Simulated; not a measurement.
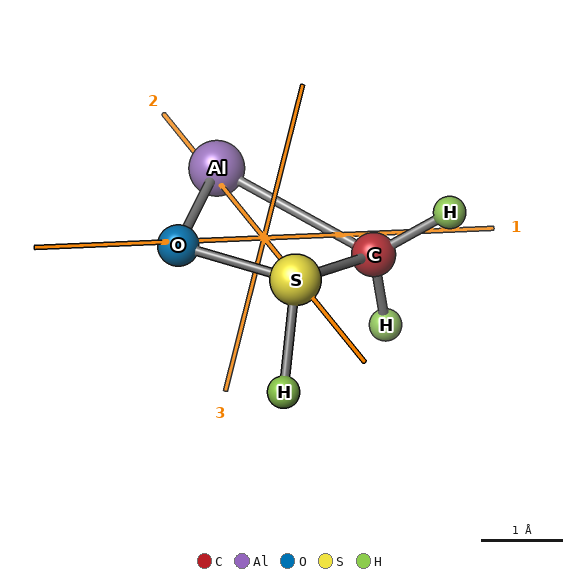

The three principal axes of inertia are drawn and numbered. Atoms fade into the background with distance from the viewer. The computed structure is the end point of a PBE-D4/def2-SVP optimisation. No frequency run is at hand to confirm it as a minimum. Masses are those of the most abundant isotopes; constants are for the rigid equilibrium geometry.

### Which line is the a axis (least moment of inertia), which b and which c?

a is line 2, b is line 1, c is line 3; the moments are 56.2, 121, 170 u Å².

### Classify the rotor and give the rotational constants (MHz).

An asymmetric top (C1): A = 8990, B = 4165, C = 2966 MHz. Ray's parameter κ is −0.60, nearer the prolate limit.

Timing: the run behind this (7 atoms in its input) took 16 s of wall time on 2 threads of Arm Neoverse V2. The host was shared with other jobs. The program was a development build.
